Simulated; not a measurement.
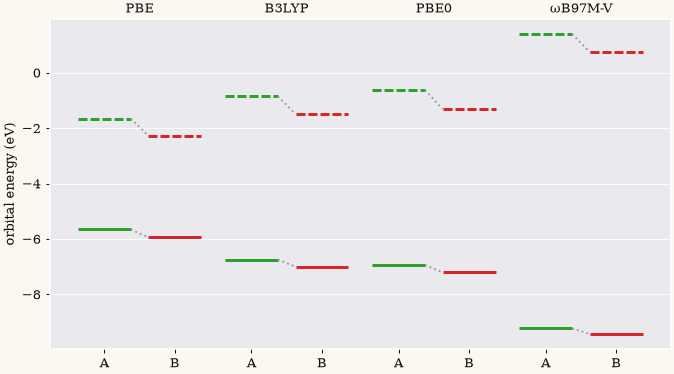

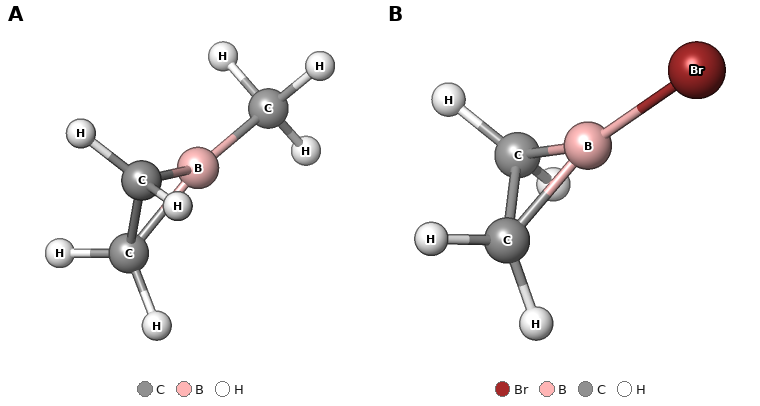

One change: A, C₃H₇B (SMILES CB1CC1), becomes B, C₂H₄BBr (SMILES BrB1CC1). CH₃ on B is replaced by Br. HOMO (solid) and LUMO (dashed) computed in def2-TZVPP at PBE0-D4/def2-TZVP geometries, both minima by their frequencies, gas phase. Empty levels above zero depend strongly on the basis.

What does the change do to HOMO and LUMO?

PBE: the HOMO falls by 0.28 eV, the LUMO falls by 0.61 eV, and the separation goes from 4.00 to 3.67 eV. B3LYP: the HOMO falls by 0.25 eV, the LUMO falls by 0.64 eV, and the separation goes from 5.90 to 5.51 eV. PBE0: the HOMO falls by 0.27 eV, the LUMO falls by 0.68 eV, and the separation goes from 6.31 to 5.90 eV. ωB97M-V: the HOMO falls by 0.20 eV, the LUMO falls by 0.65 eV, and the separation goes from 10.62 to 10.18 eV.

Do the functionals agree on the effect?

They agree on the direction for both levels; the HOMO shift lies between −0.28 and −0.20 eV and the LUMO shift between −0.68 and −0.61 eV, while the separations themselves differ by up to 6.6 eV between functionals.
